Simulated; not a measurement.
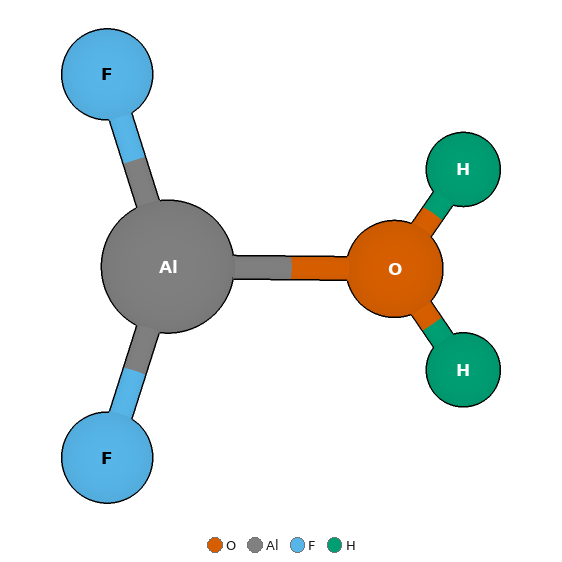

State: charge +1, singlet. The geometry was computed by an optimisation with PBE0-D4/def2-TZVP. No frequency run is at hand to confirm it as a minimum. Method: RKS PBE0-D4/def2-TZVPP.

Predict the main results.

The species is AlF₂H₂O⁺.
- HOMO energy (Kohn–Sham orbital): −17.51 eV
- LUMO energy (Kohn–Sham orbital): −7.24 eV
- HOMO–LUMO gap: 10.27 eV

The PBE0-D4/def2-TZVPP run behind this (6 atoms in its input) took 1.8 s (wall time) on 2 threads of Arm Neoverse V1. The host was shared with other jobs. The program was a development build.
